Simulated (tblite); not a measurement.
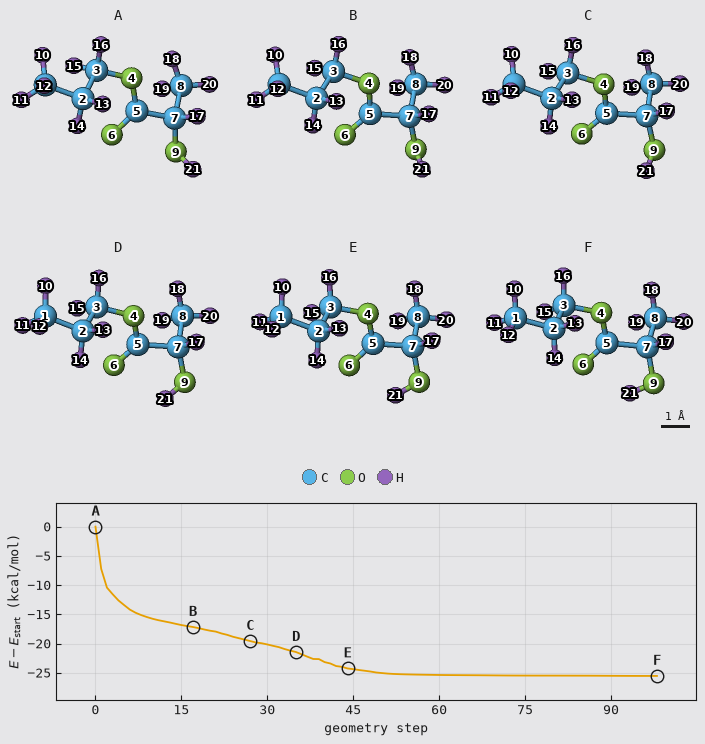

Frames of a relaxation of C6H12O3, marked on the history of the run. The picture is a ball-and-stick view, seen from a free direction.

Level of theory: tblite 0.8.0, GFN2-xTB geometry optimisation, gas phase. 

What happens along the run?

H21 moves most after the best rigid fit: 1.28 Å. By element the largest moves are H 1.28 Å, O 0.46 Å, C 0.20 Å. Near-neighbour distances that change, for instance: O4–C5 1.399 → 1.325 Å, C5–O6 1.253 → 1.206 Å, C2–H14 1.129 → 1.091 Å, C1–H12 1.123 → 1.086 Å. Among the angles between lasting bonds that change: O4–C3–H15 116.6° → 109.1°, C2–C3–H16 103.5° → 110.9°, O4–C5–C7 118.0° → 112.4°. Among other motions, groups turn about C7–O9 by about 135°, C1–C2 by about 50°, C3–O4 by about 25°. After 98 geometry steps the energy has fallen by 25.5 kcal/mol. Cost: 1.1 s on 1 thread of Arm Neoverse N1 (shared host). From step 0 to 17: H15 moves most (0.28 Å), energy −17.2 kcal/mol. From step 17 to 27: H21 moves most (0.40 Å), energy −2.41 kcal/mol. From step 27 to 35: H21 moves most (0.42 Å), energy −1.88 kcal/mol. From step 35 to 44: H21 moves most (0.34 Å), energy −2.81 kcal/mol. From step 44 to 98: H10 moves most (0.23 Å), energy −1.28 kcal/mol.

| step | E − E(0), kcal/mol |
| --- | --- |
| 0 | 0.00 |
| 1 | -7.23 |
| 2 | -10.43 |
| 3 | -11.56 |
| 4 | -12.61 |
| 5 | -13.42 |
| 6 | -14.19 |
| 7 | -14.73 |
| 8 | -15.14 |
| 9 | -15.47 |
| 10 | -15.77 |
| 15 | -16.84 |
| 19 | -17.60 |
| 24 | -18.84 |
| 29 | -19.95 |
| 33 | -20.94 |
| 38 | -22.64 |
| 42 | -23.85 |
| 47 | -24.65 |
| 52 | -25.20 |
| 56 | -25.31 |
| 61 | -25.39 |
| 66 | -25.42 |
| 70 | -25.45 |
| 75 | -25.48 |
| 79 | -25.48 |
| 84 | -25.49 |
| 89 | -25.51 |
| 93 | -25.53 |
| 98 | -25.54 |
